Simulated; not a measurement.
**BH₃Br (doublet): trial inputs and their diagnosis at distance B1–H4 along a hydrogen transfer = 1.110 Å**

1 input is run for BH₃Br (doublet) as typed; the log has to tell whether the result can be used and what must change.

Program: an electronic-structure code, Gaussian basis. Level of theory: the settings change from run to run. These are calculated values, not measurements.

### Step 1. What is computed

The geometry derives from fragments relaxed apart (PBE0/def2-TZVP) and kept rigid, so it is no stationary point. A hydrogen atom is moved between rigid fragments. No spin-orbit coupling is included. The filled d shell of Br counts as core when cores are frozen.

5 atoms, charge 0, spin multiplicity 2.

Atoms are counted from 1 here; the program's logs count them from 0.

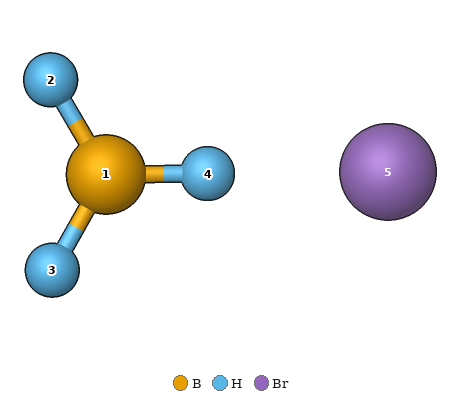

The structure; boron amber, hydrogen blue, bromine purple; atoms are numbered from 1 in the order of the file.

### Step 2. Input 1

in.yaml

```yaml
crystal:
  periodic: [false, false, false]
  atoms:
    - {symbol: B, position_ang: [-2.627938, 0.000000, 0.000000]}
    - {symbol: H, position_ang: [-3.224671, 1.033571, 0.000000]}
    - {symbol: H, position_ang: [-3.224671, -1.033571, 0.000000]}
    - {symbol: H, position_ang: [-1.517938, 0.000000, 0.000000]}
    - {symbol: Br, position_ang: [0.456062, 0.000000, 0.000000]}
basis:
  gaussian: {orbitals: cc-pVDZ}
magnetization: {spin_polarized: false, initial_magnetization: 1}
correlation: {method: ccsd, electrons: outside_noble_gas}
accuracy: high
nroots: 3
```

Run with:

```sh
> dft run in.yaml --threads 1 --pin off --events-out ev --progress --plain --max-ram 2393MiB
```

Log:

```text
Error: YAML parse error: error: line 14 column 1: unknown field `nroots`, expected one of crystal, accuracy, basis, kpoints, hamiltonian, magnetization, projection, total_charge, correlation, batch, efield, external_charges, scf, relax, neb, saddle, md, ramp, phonons, dielectric, real_time, elastic, magnetic_configurations, gw, evaluate, workflow, output, checkpoint, execution
  --> <input>:14:1
   |
12 | correlation: {method: ccsd, electrons: outside_noble_gas}
13 | accuracy: high
14 | nroots: 3
   | ^ unknown field `nroots`, expected one of crystal, accuracy, basis, kpoints, hamiltonian, magnetization, projection, total_charge, correlation, batch, efield, external_charges, scf, relax, neb, saddle, md, ramp, phonons, dielectric, real_time, elastic, magnetic_configurations, gw, evaluate, workflow, output, checkpoint, execution
```

Wall time 0.03 s (1 thread of Arm Neoverse V2, shared host).

What is wrong: The run was refused. The input holds a key that the program doesn't read here. Cure: remove it or spell it as the reference does.

### Step 3. How the runs ended

```csv
input,level,ended,cause,time
1,CCSD on ROHF/cc-pVDZ,refused,the input holds a key that the program doesn't read here,0.03 s
```

1 refused.
